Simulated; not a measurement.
## Molecular dynamics, with input and output: MgO (part 1 of 2)

- system: MgO (Fm-3m, 24 atoms in the cell)
- method: DFT, PBE, plane waves, PAW, no spin polarisation

The structure was built on a prototype by a generator. The geometry comes from this level: r2SCAN. It belongs to a series of runs on one base structure; here: nve at 450 K.

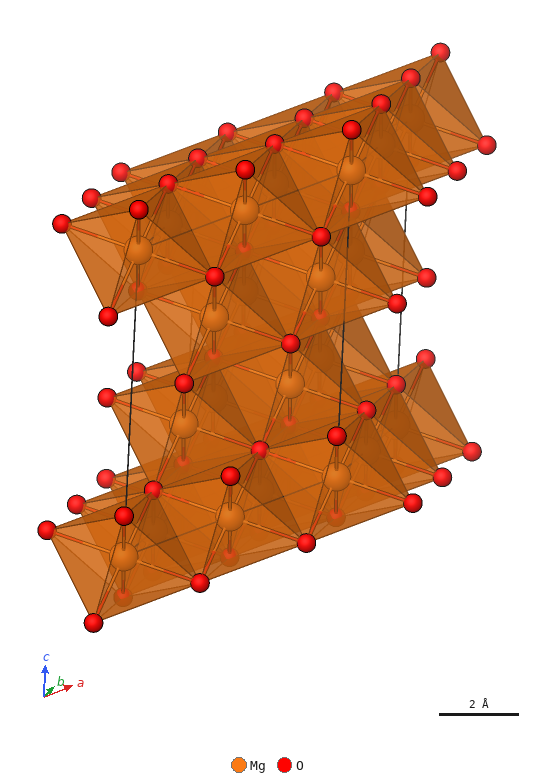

The structure as given in the input (polyhedral view of the reduced cell, seen slightly off an axis; polyhedra are completed across the faces of the cell). An atom can appear more than once, as a periodic image.

## Input file
```yaml
crystal:
  lattice:
    - [0.0, 4.2043348337, 4.2043348337]
    - [4.2043348337, 0.0, 4.2043348337]
    - [6.3065022505, 6.3065022505, 0.0]
  atoms:
    - { symbol: Mg, position: [0.0, 0.0, 0.0] }
    - { symbol: O, position: [0.25, 0.25, 0.1666666667] }
    - { symbol: Mg, position: [0.0, 0.0, 0.3333333333] }
    - { symbol: O, position: [0.25, 0.25, 0.5] }
    - { symbol: Mg, position: [0.0, 0.0, 0.6666666667] }
    - { symbol: O, position: [0.25, 0.25, 0.8333333333] }
    - { symbol: Mg, position: [0.0, 0.5, 0.0] }
    - { symbol: O, position: [0.25, 0.75, 0.1666666667] }
    - { symbol: Mg, position: [0.0, 0.5, 0.3333333333] }
    - { symbol: O, position: [0.25, 0.75, 0.5] }
    - { symbol: Mg, position: [0.0, 0.5, 0.6666666667] }
    - { symbol: O, position: [0.25, 0.75, 0.8333333333] }
    - { symbol: Mg, position: [0.5, 0.0, 0.0] }
    - { symbol: O, position: [0.75, 0.25, 0.1666666667] }
    - { symbol: Mg, position: [0.5, 0.0, 0.3333333333] }
    - { symbol: O, position: [0.75, 0.25, 0.5] }
    - { symbol: Mg, position: [0.5, 0.0, 0.6666666667] }
    - { symbol: O, position: [0.75, 0.25, 0.8333333333] }
    - { symbol: Mg, position: [0.5, 0.5, 0.0] }
    - { symbol: O, position: [0.75, 0.75, 0.1666666667] }
    - { symbol: Mg, position: [0.5, 0.5, 0.3333333333] }
    - { symbol: O, position: [0.75, 0.75, 0.5] }
    - { symbol: Mg, position: [0.5, 0.5, 0.6666666667] }
    - { symbol: O, position: [0.75, 0.75, 0.8333333333] }
kpoints:
  mp_grid: { grid: [4, 4, 2] }
hamiltonian:
  xc: pbe
scf:
  occupations: { method: fermi_dirac, width: 0.039 }
md:
  ensemble: nve
  temperature: 450
  timestep: 1.5
  n_steps: 20
  initial_velocities: maxwell_boltzmann
  seed: 9254
```

Hardware: 4 threads of Arm Neoverse V2, 24 GiB of memory available, shared host.

Command:
```bash
dft run input.yaml --threads 4 --pin off --max-ram 3686MiB --backend cpu --events-out ev --progress --plain --runs-dir out
```

## What the program printed
```
Warning: md: disabling space-group detection — thermal motion breaks the input geometry's symmetry, so no spatial operation reduces the k-mesh or symmetrises the density; time reversal is kept, so that k and −k are solved as one point where they differ and the mesh holds both, and exact exchange and, on two spinor components, a DFT+U term hold to it where the run has them: on two components no moment then forms, and a state that bears one, which a typed moment (crystal.atoms[].spin; refused beside efield: under a hybrid functional) reaches, can lie lower, under hf by electronvolts; crystal.symmetry.detect: false (a key that needs symmetry detection or time reversal refuses this as the deck is read) with time_reversal: false beside it drops time reversal too
Engine: dft, aarch64-unknown-linux-gnu
Pseudopotentials: kind: paw
Pseudopotential: Mg, paw, valence charge 10, recommended cutoff 420 eV (normal), Mg.paw
Pseudopotential: O, paw, valence charge 6, recommended cutoff 420 eV (normal), O.paw
Functional definition: PBE
  parameter kappa = 0.804
  parameter beta = 0.06672455060314922
  exchange = pbe_x(kappa = kappa, mu = beta*pi^2/3)
  correlation = pbe_c(beta = beta)
Crystal: 24 atoms, lattice volume = 222.953 Å³
Basis set: ecut = 420 eV, 4329 PW (Γ), exchange–correlation on 80×80×120 points (8 copies of the dense FFT grid, shifted against one another)
Bands: 120, of which v1, the nominal top of the filled ones, is band 96 counted from 1 (95 counted from 0)
Symmetry: 1 space group operations
k-points: 20 of 32 (time reversal used)
Non-local potential: Mg, projectors of the file, l = 0: 3, l = 1: 2, l = 2: 1
Non-local potential: O, projectors of the file, l = 0: 2, l = 1: 2, l = 2: 1
PAW form: soft (Blöchl's): semilocal exchange-correlation on the pseudo side does not see the compensation charge
PAW one-centre angular grid: Mg, 110 points (default); XC on 64 Gauss nodes
PAW one-centre angular grid: O, 110 points (default); XC on 64 Gauss nodes
Initial density: superposition of atomic densities (neutral atoms: chi_scale 0, normalization atom), corrected by the library's trained network
Initial wavefunctions: pseudopotential atomic-orbital guess
Functional: x = pbe(κ = 0.804, μ = 0.2195149727645171), c = pbe(β = 0.06672455060314922)
SCF iter   1: F=—  HF=-29929.528759 eV  |F-HF|=—  |Δ(HF+E_count)|=         —  Δρ=5.36e-4  dr2=8.17e-5  ethr=1.77e-3  ⟨swp⟩=5.9  Hψ=10011  notcnv=0  defer=45
preconditioner: auto → Resta (q_TF=auto, 2.661 Å⁻¹)  ε∞=3.3  [insulator: Δε(μ)=4.795 eV  Ē_g=15.964 eV  σ=0.039 eV  W_gap=1.00  n_scr=80 (ndim 8)  ℏωp=24.4 eV  f_vac=0.000  D(μ)=0.00/eV (n_scr^D=0)  ε∞_Penn≈3.3]
SCF iter   2: F=—  HF=-29929.530816 eV  |F-HF|=—  |Δ(HF+E_count)|=   2.06e-3  Δρ=3.19e-4  dr2=7.78e-5  ethr=4.26e-8  ⟨swp⟩=3.0  Hψ=5609  notcnv=0  defer=123
SCF iter   3: F=—  HF=-29929.531334 eV  |F-HF|=—  |Δ(HF+E_count)|=   5.18e-4  Δρ=1.35e-4  dr2=1.39e-5  ethr=4.05e-8  ⟨swp⟩=2.0  Hψ=2987  notcnv=0  defer=123
SCF iter   4: F=—  HF=-29929.531313 eV  |F-HF|=—  |Δ(HF+E_count)|=   2.06e-5  Δρ=3.66e-5  dr2=1.73e-6  ethr=7.26e-9  ⟨swp⟩=2.0  Hψ=2741  notcnv=0  defer=123
SCF iter   5: F=—  HF=-29929.531313 eV  |F-HF|=—  |Δ(HF+E_count)|=   1.97e-8  Δρ=1.26e-5  dr2=2.86e-7  ethr=8.99e-10  ⟨swp⟩=3.0  Hψ=4577  notcnv=0  defer=123
SCF iter   6: F=-29929.531313 eV  HF=-29929.531313 eV  |F-HF|=8.15e-10  |Δ(HF+E_count)|=   9.22e-8  Δρ=2.56e-6  dr2=1.22e-8  ethr=1.25e-11  ⟨swp⟩=3.0  Hψ=7471  notcnv=0
SCF 1 converged in 6 iterations: F = -29929.531313 eV  dr2 = 1.22e-8
  greatest PAW one-centre occupation: 1.000 electrons in one spin orbital (limit 2), on the Mg atom at site 22 (counted from 0), in its partial waves of l = 0
md step     0: t =     0.00 fs  T =   450.0 K  F+E_penalty+E_count = -29929.53131301 eV  E_kin = 1.337841 eV  conserved = -29928.19347202 eV  (6 SCF iters)
Initial density: handed on by an earlier stage of this run
Initial wavefunctions: those handed on with the density
iter 1 solved again at ethr=2.81e-6 eV; its pass at ethr=3.10e-3 eV (dr2=5.40e-3 eV) is discarded
SCF iter   1: F=—  HF=-29929.513618 eV  |F-HF|=—  |Δ(HF+E_count)|=         —  Δρ=2.02e-3  dr2=5.52e-3  ethr=2.81e-6  ⟨swp⟩=4.2  Hψ=11211  notcnv=0  defer=1
preconditioner: auto → Resta (q_TF=auto, 2.661 Å⁻¹)  ε∞=3.3  [insulator: Δε(μ)=4.790 eV  Ē_g=15.963 eV  σ=0.039 eV  W_gap=1.00  n_scr=80 (ndim 8)  ℏωp=24.4 eV  f_vac=0.000  D(μ)=0.00/eV (n_scr^D=0)  ε∞_Penn≈3.3]
SCF iter   2: F=—  HF=-29929.512792 eV  |F-HF|=—  |Δ(HF+E_count)|=   8.27e-4  Δρ=1.10e-3  dr2=1.73e-3  ethr=2.81e-6  ⟨swp⟩=1.0  Hψ=2436  notcnv=0  defer=2
SCF iter   3: F=—  HF=-29929.512611 eV  |F-HF|=—  |Δ(HF+E_count)|=   1.80e-4  Δρ=2.85e-4  dr2=1.34e-4  ethr=9.00e-7  ⟨swp⟩=2.0  Hψ=4044  notcnv=0  defer=2
SCF iter   4: F=—  HF=-29929.512587 eV  |F-HF|=—  |Δ(HF+E_count)|=   2.45e-5  Δρ=7.89e-5  dr2=7.12e-6  ethr=6.97e-8  ⟨swp⟩=2.0  Hψ=3237  notcnv=0  defer=2
SCF iter   5: F=—  HF=-29929.512505 eV  |F-HF|=—  |Δ(HF+E_count)|=   8.15e-5  Δρ=2.11e-5  dr2=8.44e-7  ethr=3.71e-9  ⟨swp⟩=2.0  Hψ=4047  notcnv=0  defer=2
SCF iter   6: F=—  HF=-29929.512505 eV  |F-HF|=—  |Δ(HF+E_count)|=   1.32e-7  Δρ=7.90e-6  dr2=1.07e-7  ethr=4.40e-10  ⟨swp⟩=2.0  Hψ=3156  notcnv=0  defer=2
SCF iter   7: F=-29929.512505 eV  HF=-29929.512505 eV  |F-HF|=2.03e-9  |Δ(HF+E_count)|=   1.34e-8  Δρ=2.43e-6  dr2=9.42e-9  ethr=1.25e-11  ⟨swp⟩=4.0  Hψ=8000  notcnv=0
SCF 2 converged in 7 iterations: F = -29929.512505 eV  dr2 = 9.42e-9
  greatest PAW one-centre occupation: 1.000 electrons in one spin orbital (limit 2), on the Mg atom at site 4 (counted from 0), in its partial waves of l = 0
md step     1: t =     1.50 fs  T =   443.7 K  F+E_penalty+E_count = -29929.51250525 eV  E_kin = 1.319140 eV  conserved = -29928.19336512 eV  (7 SCF iters)
[... from here on the SCF iterations and repeated set-up lines of each step are left out, up to the last step ...]
SCF 3 converged in 7 iterations: F = -29929.457585 eV  dr2 = 8.56e-9
md step     2: t =     3.00 fs  T =   425.3 K  F+E_penalty+E_count = -29929.45758525 eV  E_kin = 1.264482 eV  conserved = -29928.19310295 eV  (7 SCF iters)
SCF 4 converged in 8 iterations: F = -29929.370637 eV  dr2 = 7.08e-10
md step     3: t =     4.50 fs  T =   396.2 K  F+E_penalty+E_count = -29929.37063699 eV  E_kin = 1.177929 eV  conserved = -29928.19270841 eV  (8 SCF iters)
SCF 5 converged in 7 iterations: F = -29929.257883 eV  dr2 = 3.98e-9
md step     4: t =     6.00 fs  T =   358.5 K  F+E_penalty+E_count = -29929.25788291 eV  E_kin = 1.065671 eV  conserved = -29928.19221225 eV  (7 SCF iters)
SCF 6 converged in 4 iterations: F = -29929.127185 eV  dr2 = 2.50e-9
md step     5: t =     7.50 fs  T =   314.7 K  F+E_penalty+E_count = -29929.12718476 eV  E_kin = 0.935532 eV  conserved = -29928.19165291 eV  (4 SCF iters)
SCF 7 converged in 3 iterations: F = -29928.987427 eV  dr2 = 1.24e-8
md step     6: t =     9.00 fs  T =   267.9 K  F+E_penalty+E_count = -29928.98742715 eV  E_kin = 0.796354 eV  conserved = -29928.19107361 eV  (3 SCF iters)
SCF 8 converged in 2 iterations: F = -29928.847828 eV  dr2 = 1.29e-8
md step     7: t =    10.50 fs  T =   221.1 K  F+E_penalty+E_count = -29928.84782837 eV  E_kin = 0.657310 eV  conserved = -29928.19051847 eV  (2 SCF iters)
SCF 9 converged in 3 iterations: F = -29928.717231 eV  dr2 = 1.05e-8
md step     8: t =    12.00 fs  T =   177.3 K  F+E_penalty+E_count = -29928.71723051 eV  E_kin = 0.527201 eV  conserved = -29928.19002948 eV  (3 SCF iters)
SCF 10 converged in 2 iterations: F = -29928.603426 eV  dr2 = 1.53e-8
md step     9: t =    13.50 fs  T =   139.2 K  F+E_penalty+E_count = -29928.60342625 eV  E_kin = 0.413783 eV  conserved = -29928.18964307 eV  (2 SCF iters)
SCF 11 converged in 6 iterations: F = -29928.512581 eV  dr2 = 1.61e-8
md step    10: t =    15.00 fs  T =   108.7 K  F+E_penalty+E_count = -29928.51258055 eV  E_kin = 0.323196 eV  conserved = -29928.18938440 eV  (6 SCF iters)
SCF 12 converged in 3 iterations: F = -29928.448800 eV  dr2 = 1.50e-8
md step    11: t =    16.50 fs  T =    87.3 K  F+E_penalty+E_count = -29928.44879972 eV  E_kin = 0.259530 eV  conserved = -29928.18926935 eV  (3 SCF iters)
SCF 13 converged in 3 iterations: F = -29928.413892 eV  dr2 = 1.30e-8
md step    12: t =    18.00 fs  T =    75.5 K  F+E_penalty+E_count = -29928.41389244 eV  E_kin = 0.224590 eV  conserved = -29928.18930228 eV  (3 SCF iters)
SCF 14 converged in 3 iterations: F = -29928.407341 eV  dr2 = 6.38e-9
md step    13: t =    19.50 fs  T =    73.3 K  F+E_penalty+E_count = -29928.40734115 eV  E_kin = 0.217871 eV  conserved = -29928.18947034 eV  (3 SCF iters)
SCF 15 converged in 3 iterations: F = -29928.426486 eV  dr2 = 8.08e-9
md step    14: t =    21.00 fs  T =    79.6 K  F+E_penalty+E_count = -29928.42648639 eV  E_kin = 0.236737 eV  conserved = -29928.18974901 eV  (3 SCF iters)
SCF 16 converged in 2 iterations: F = -29928.466900 eV  dr2 = 1.43e-8
md step    15: t =    22.50 fs  T =    93.1 K  F+E_penalty+E_count = -29928.46690046 eV  E_kin = 0.276795 eV  conserved = -29928.19010586 eV  (2 SCF iters)
SCF 17 converged in 3 iterations: F = -29928.522905 eV  dr2 = 1.25e-8
md step    16: t =    24.00 fs  T =   111.8 K  F+E_penalty+E_count = -29928.52290514 eV  E_kin = 0.332402 eV  conserved = -29928.19050350 eV  (3 SCF iters)
SCF 18 converged in 2 iterations: F = -29928.588175 eV  dr2 = 1.31e-8
md step    17: t =    25.50 fs  T =   133.6 K  F+E_penalty+E_count = -29928.58817465 eV  E_kin = 0.397272 eV  conserved = -29928.19090277 eV  (2 SCF iters)
SCF 19 converged in 3 iterations: F = -29928.656358 eV  dr2 = 1.06e-8
md step    18: t =    27.00 fs  T =   156.4 K  F+E_penalty+E_count = -29928.65635753 eV  E_kin = 0.465091 eV  conserved = -29928.19126697 eV  (3 SCF iters)
SCF 20 converged in 2 iterations: F = -29928.721655 eV  dr2 = 1.81e-8
md step    19: t =    28.50 fs  T =   178.3 K  F+E_penalty+E_count = -29928.72165458 eV  E_kin = 0.530089 eV  conserved = -29928.19156575 eV  (2 SCF iters)
iter 1 solved again at ethr=1.11e-6 eV; its pass at ethr=3.10e-3 eV (dr2=2.13e-3 eV) is discarded
SCF iter   1: F=—  HF=-29928.779657 eV  |F-HF|=—  |Δ(HF+E_count)|=         —  Δρ=1.22e-3  dr2=2.22e-3  ethr=1.11e-6  ⟨swp⟩=3.4  Hψ=13191  notcnv=0
preconditioner: auto → Resta (q_TF=auto, 2.661 Å⁻¹)  ε∞=3.3  [insulator: Δε(μ)=4.719 eV  Ē_g=15.913 eV  σ=0.039 eV  W_gap=1.00  n_scr=80 (ndim 8)  ℏωp=24.4 eV  f_vac=0.000  D(μ)=0.00/eV (n_scr^D=0)  ε∞_Penn≈3.3]
SCF iter   2: F=—  HF=-29928.779314 eV  |F-HF|=—  |Δ(HF+E_count)|=   3.43e-4  Δρ=6.51e-4  dr2=6.49e-4  ethr=1.11e-6  ⟨swp⟩=1.7  Hψ=3575  notcnv=0
SCF iter   3: F=—  HF=-29928.779246 eV  |F-HF|=—  |Δ(HF+E_count)|=   6.80e-5  Δρ=2.42e-4  dr2=9.68e-5  ethr=3.38e-7  ⟨swp⟩=2.0  Hψ=4077  notcnv=0
SCF iter   4: F=—  HF=-29928.779326 eV  |F-HF|=—  |Δ(HF+E_count)|=   8.04e-5  Δρ=4.16e-5  dr2=2.27e-6  ethr=5.04e-8  ⟨swp⟩=2.0  Hψ=3272  notcnv=0
SCF iter   5: F=—  HF=-29928.779300 eV  |F-HF|=—  |Δ(HF+E_count)|=   2.64e-5  Δρ=1.00e-5  dr2=1.65e-7  ethr=1.18e-9  ⟨swp⟩=2.0  Hψ=3780  notcnv=0
SCF iter   6: F=—  HF=-29928.779300 eV  |F-HF|=—  |Δ(HF+E_count)|=   2.34e-9  Δρ=4.78e-6  dr2=3.87e-8  ethr=1.25e-11  ⟨swp⟩=4.0  Hψ=8220  notcnv=0
SCF iter   7: F=-29928.779300 eV  HF=-29928.779300 eV  |F-HF|=2.73e-10  |Δ(HF+E_count)|=   2.95e-9  Δρ=1.04e-6  dr2=2.28e-9  ethr=1.25e-11  ⟨swp⟩=4.0  Hψ=7036  notcnv=0
SCF 21 converged in 7 iterations: F = -29928.779300 eV  dr2 = 2.28e-9
md step    20: t =    30.00 fs  T =   197.6 K  F+E_penalty+E_count = -29928.77929996 eV  E_kin = 0.587523 eV  conserved = -29928.19177743 eV  (7 SCF iters)
```

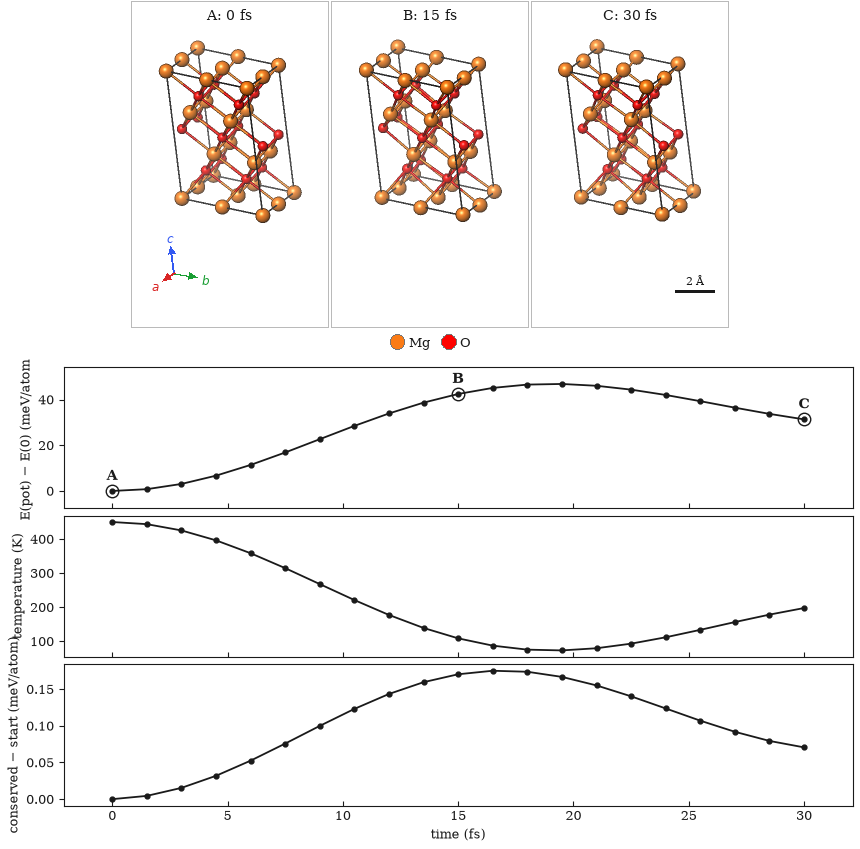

Frames of the molecular dynamics (ball-and-stick, reduced simulation cell, seen slightly off an axis) above the curves, on which the letters mark them. The trajectory kept here has 21 frames over 30 fs. The temperature starts at 450 K, ranges from 73 to 450 K and averages 118 K over the second half. The potential energy ends 31.3 meV/atom above its first value. The conserved quantity stays within 0.18 meV/atom. With the common drift removed, the root-mean-square displacement is 0.09 Å.

```
SCF converged after 7 iterations
Free energy (F): -29928.779300 eV
Harris-Foulkes:  -29928.779300 eV  (|F-HF|=2.73e-10)
Internal energy: -29928.779300 eV  (E = F + TS)
E sigma→0 (E₀):  -29928.779300 eV
Fermi energy:    10.620184 eV
--- Per-component energies (eV) ---
  E_band       = -3496.511057
  E_kinetic    = 3073.567384
  E_local      = -19230.565349  (includes V_loc(G=0)·N_el)
  E_nonlocal   = 1714.275260
  E_hartree    = 6658.124253
  E_xc         = -1264.489588
  E_vxc        = -1620.546264  (∫ρ·V_xc dr)
  E_paw        = -5400.553096  (= ΣΔE_a)
  E_vpaw       = -749.521041  (= ΣTr[D̂ρ^β])
  E_aug_tail   = 0.030083  (compensation charges beyond the density's cutoff)
  E_ewald      = -15479.168248
  E_smearing   = -0.000000  (= −TS)
  E_closure    = 0.000000  (closes the sum)
  Σ components = -29928.779300   (vs F -29928.779300, Δ=0.00e0)
--- Forces (eV/Å), atoms counted from 1 ---
  atom   1  Mg    -0.47430244     0.12080010     0.49671972
  atom   2  O     -0.21231063    -0.89998892     0.02934766
  atom   3  Mg     0.12515764     0.41868523    -0.03145786
  atom   4  O     -0.13721727    -0.19909930     0.04076465
  atom   5  Mg     0.12913204     0.85257547     0.27112579
  atom   6  O     -0.30888676     0.46339326     0.29596612
  atom   7  Mg     0.49722478     0.50943275    -0.65063528
  atom   8  O      0.11410217     0.23279059     0.14442504
  atom   9  Mg     0.43773580    -0.35973434    -0.11361480
  atom  10  O      0.28752397    -0.11408542     0.05379809
  atom  11  Mg     0.25904267     0.23267691    -0.51909005
  atom  12  O      0.55371873    -0.18495615    -0.37111204
  atom  13  Mg     0.42168640     0.85233097     0.30510722
  atom  14  O     -0.83004458    -0.37542667     0.02098197
  atom  15  Mg     0.07083215    -0.40458326    -0.02648674
  atom  16  O     -0.49750198     0.14419277     0.37317492
  atom  17  Mg    -0.01778046     0.43045668     0.49580898
  atom  18  O      0.65350326    -0.12163730     0.02869644
  atom  19  Mg     0.26873959    -0.12222283    -1.16091519
  atom  20  O      0.08019732    -0.33230854    -0.17429125
  atom  21  Mg    -0.49089702    -0.46721970     0.46970292
  atom  22  O     -0.28877188    -0.54946401    -0.12074288
  atom  23  Mg    -0.93016209    -0.32550089     0.26787548
  atom  24  O      0.28928017     0.19892213    -0.12514319
  max |Σ_I F_I| component: 2.95e-5 eV/Å
--- MD trajectory: 20 steps, t = 0.0 → 30.0 fs ---
  final state: T = 197.6 K   F+E_penalty+E_count = -29928.77929996 eV   E_kin = 0.587523 eV
  conserved energy: peak-to-peak 4.203e-3 eV (1.751e-4 eV/atom) over 30.0 fs
```

## File md.tsv
```
# step	time_fs	lagrangian_ev	e_kin_ev	conserved_ev	temperature_k	n_scf	instantaneous_pressure_gpa	pulay_correction_pressure_gpa	volume_ang3	basis_selection	selection_volumetric_strain	selection_max_deviatoric_strain	pulay_correction_read	pulay_correction_kernel_widenings	a_ang	b_ang	c_ang	alpha_deg	beta_deg	gamma_deg	quantum_kinetic_energy_ev	gyration_radius_ang	target_temperature_k	e_deformation_potential
0	0.000000	-2.9929531313e4	1.3378409889e0	-2.9928193472e4	450.0000	6	nan	nan	nan	nan	nan	nan	nan	nan	nan	nan	nan	nan	nan	nan	nan	nan	nan	0.0000000000e0
1	1.500000	-2.9929512505e4	1.3191401273e0	-2.9928193365e4	443.7097	7	nan	nan	nan	nan	nan	nan	nan	nan	nan	nan	nan	nan	nan	nan	nan	nan	nan	0.0000000000e0
2	3.000000	-2.9929457585e4	1.2644823092e0	-2.9928193103e4	425.3249	7	nan	nan	nan	nan	nan	nan	nan	nan	nan	nan	nan	nan	nan	nan	nan	nan	nan	0.0000000000e0
3	4.500000	-2.9929370637e4	1.1779285801e0	-2.9928192708e4	396.2114	8	nan	nan	nan	nan	nan	nan	nan	nan	nan	nan	nan	nan	nan	nan	nan	nan	nan	0.0000000000e0
4	6.000000	-2.9929257883e4	1.0656706595e0	-2.9928192212e4	358.4520	7	nan	nan	nan	nan	nan	nan	nan	nan	nan	nan	nan	nan	nan	nan	nan	nan	nan	0.0000000000e0
5	7.500000	-2.9929127185e4	9.3553184979e-1	-2.9928191653e4	314.6782	4	nan	nan	nan	nan	nan	nan	nan	nan	nan	nan	nan	nan	nan	nan	nan	nan	nan	0.0000000000e0
6	9.000000	-2.9928987427e4	7.9635353414e-1	-2.9928191074e4	267.8637	3	nan	nan	nan	nan	nan	nan	nan	nan	nan	nan	nan	nan	nan	nan	nan	nan	nan	0.0000000000e0
7	10.500000	-2.9928847828e4	6.5730990202e-1	-2.9928190518e4	221.0946	2	nan	nan	nan	nan	nan	nan	nan	nan	nan	nan	nan	nan	nan	nan	nan	nan	nan	0.0000000000e0
8	12.000000	-2.9928717231e4	5.2720102540e-1	-2.9928190029e4	177.3308	3	nan	nan	nan	nan	nan	nan	nan	nan	nan	nan	nan	nan	nan	nan	nan	nan	nan	0.0000000000e0
9	13.500000	-2.9928603426e4	4.1378317625e-1	-2.9928189643e4	139.1813	2	nan	nan	nan	nan	nan	nan	nan	nan	nan	nan	nan	nan	nan	nan	nan	nan	nan	0.0000000000e0
10	15.000000	-2.9928512581e4	3.2319615225e-1	-2.9928189384e4	108.7112	6	nan	nan	nan	nan	nan	nan	nan	nan	nan	nan	nan	nan	nan	nan	nan	nan	nan	0.0000000000e0
11	16.500000	-2.9928448800e4	2.5953037043e-1	-2.9928189269e4	87.2964	3	nan	nan	nan	nan	nan	nan	nan	nan	nan	nan	nan	nan	nan	nan	nan	nan	nan	0.0000000000e0
```

The PBE dynamics run behind this (24 atoms in its input) took 2.3 min on 4 threads of Arm Neoverse V2. The machine was shared with other jobs. The program was a development build.
